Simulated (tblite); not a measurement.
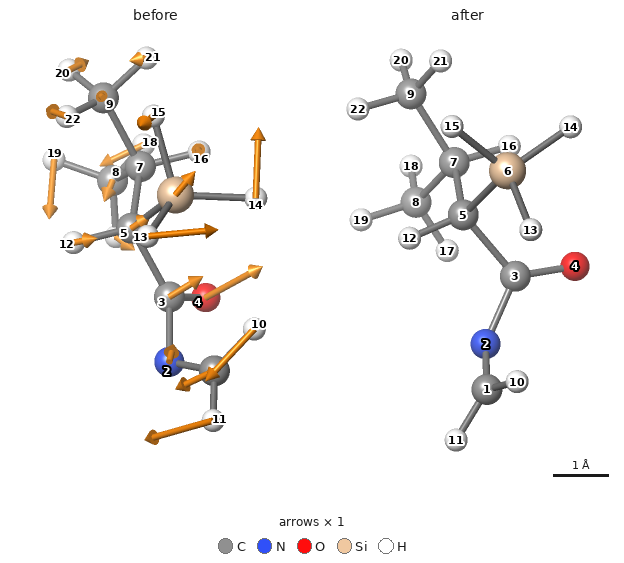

The structure of C6H13NOSi before (left) and after (right) a relaxation, at one scale. The orange arrows give the displacements, at their true length.

The picture is a ball-and-stick view, seen from a free direction.

Computed with GFN2-xTB geometry optimisation, gas phase in tblite 0.8.0. 

Question: Summarise the run.

Answer: After 158 geometry steps the energy has fallen by 1.331 eV. The atom that moves furthest after the best rigid fit is H11 (1.72 Å). Largest moves by element: H 1.72 Å, O 1.42 Å, C 0.91 Å, Si 0.59 Å, N 0.51 Å. Among the contacts that change: C3–O4 1.284 → 1.211 Å, C1–N2 1.298 → 1.246 Å, N2–C3 1.406 → 1.361 Å, C7–C8 1.485 → 1.528 Å. Bond angles that change, for instance: C1–N2–C3 121.2° → 134.5°, N2–C3–C5 125.4° → 112.7°, Si6–C5–C7 105.5° → 114.1°. Among other motions, groups turn about C3–C5 by about 50°, C7–C9 by about 45°, C5–Si6 by about 35°. Cost: 1.4 s on 1 thread of Arm Neoverse V1, on a shared host.
